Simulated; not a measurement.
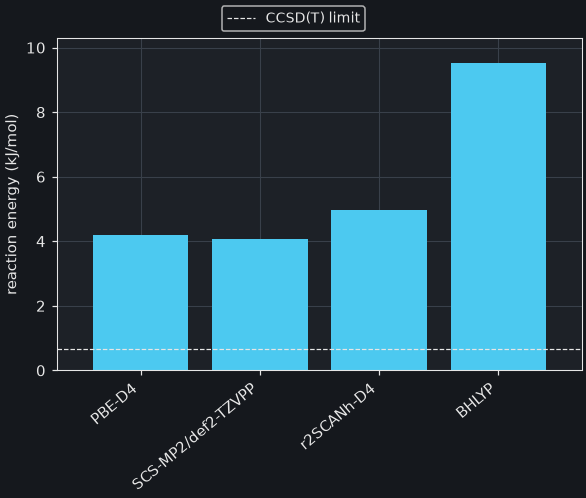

Electronic reaction energy of InHOBrCl ([OH][In]([Cl])[Br]) + CH₄O (CO) → CH₃BrClInO (C[O][In]([Cl])[Br]) + H₂O (O) (SMILES in brackets) at several levels (functionals in def2-TZVPP unless a basis is named), isolated molecules at PBE0-D4 triple-zeta geometries, minima by their frequencies, no zero-point or thermal terms. The line is frozen-core CCSD(T) at the basis limit (MP2 extrapolated from triple and quadruple zeta, plus CCSD(T) less MP2 in a smaller set). No dispersion term is added to BHLYP. The distance of SCS-MP2/def2-TZVPP to the limit includes basis error. Core potentials past Kr.

What do zero-point energy and temperature add?

Zero-point change −5.0 kJ/mol; at 298.15 K and 1 bar the CCSD(T) limit plus thermal terms gives an enthalpy of reaction of −0.8 and a free energy of −1.5 kJ/mol (harmonic PBE0-D4 modes, ideal gas).

Give the values.

```csv
level,kJ/mol,less CCSD(T) limit
PBE-D4,4.2,3.5
SCS-MP2/def2-TZVPP,4.1,3.4
r2SCANh-D4,5.0,4.3
BHLYP,9.5,8.9
CCSD(T) limit,0.7,0.0
```

Caveats: no scalar relativity up to krypton; outer-core shells are correlated without core-valence functions, which makes the correlated values less sure; spin-orbit coupling is left out, and with In it can shift these values; one conformer of each flexible molecule.
